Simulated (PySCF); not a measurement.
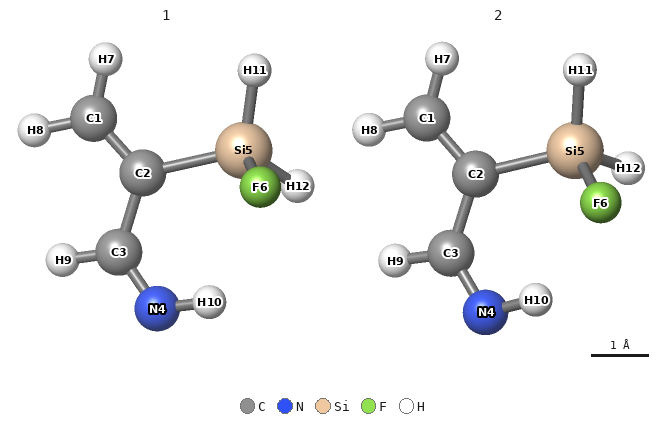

Two geometries of C3H6FNSi, drawn at one scale. One is the start of a relaxation, the other its converged end. The picture is a ball-and-stick view, seen at a tilt.

All numbers below come from PySCF 2.14.0, density-fitted response routines, PBE0-D3(BJ)/def2-SVP geometry optimisation, gas phase. 

> Which of the two is the end point?

Structure 2 is the relaxed one. The start comes from GFN2-xTB. Its atoms were then displaced at random by about 0.01 Å. H12 moves most after the best rigid fit: 0.38 Å. Largest moves by element: H 0.38 Å, F 0.36 Å, N 0.18 Å, C 0.05 Å, Si 0.02 Å. Among the contacts that change: Si5–H12 1.444 → 1.489 Å, Si5–H11 1.448 → 1.488 Å, C3–H9 1.067 → 1.106 Å, C3–N4 1.238 → 1.270 Å. Among the angles between lasting bonds that change: C3–N4–H10 119.5° → 111.4°, F6–Si5–H11 104.0° → 109.1°, H11–Si5–H12 115.4° → 111.3°. Over 13 geometry steps the energy falls by 0.231 eV. The run took 78 s on 1 thread of Arm Neoverse V1, on a shared host.
